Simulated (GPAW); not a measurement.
# Ga chain with a Se atom on top of one atom: one junction, four ways to compute it

The conductance of a Ga chain with a Se atom on top of one atom at zero bias, for electrons of each energy, on one geometry (GPAW), by PBE and DZP basis; PBE and SZP basis; PBE and SZ basis; revPBE and DZP basis. SZ, SZP and DZP are atomic-orbital bases of growing size. The atoms stand where they were built, without relaxation. Both spins are treated alike.

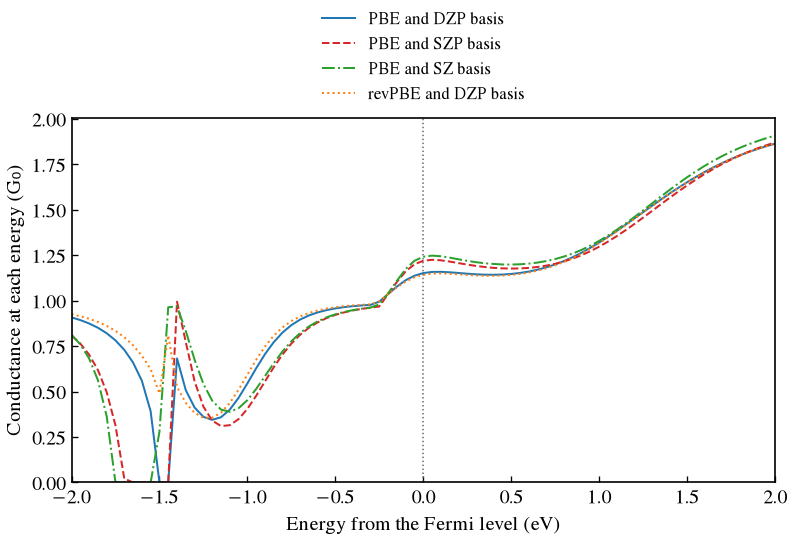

| run | conductance at the Fermi level (G₀ = 2e²/h) |
| --- | --- |
| PBE and DZP basis | 1.15 |
| PBE and SZP basis | 1.22 |
| PBE and SZ basis | 1.24 |
| revPBE and DZP basis | 1.14 |

At the Fermi level the conductances lie within 9 % of each other. The largest difference from the first one anywhere in the window is 0.96 G₀. Peaks and dips narrower than the step between energies can be missed or misdrawn.

Measured cost of this study's runs, whether or not they are used above (GPAW, transmission, Ga11Se, 12 atoms, k-mesh 1×1×3, transverse mesh 1×1), all on 1 thread of Intel Xeon Platinum 8488C (Sapphire Rapids), shared host:

| level | basis | wall time |
| --- | --- | --- |
| PBE, LCAO | dzp | 45 s |
| PBE, LCAO | szp(dzp) | 41 s |
| PBE, LCAO | sz(dzp) | 31 s |
| revPBE, LCAO | dzp | 44 s |
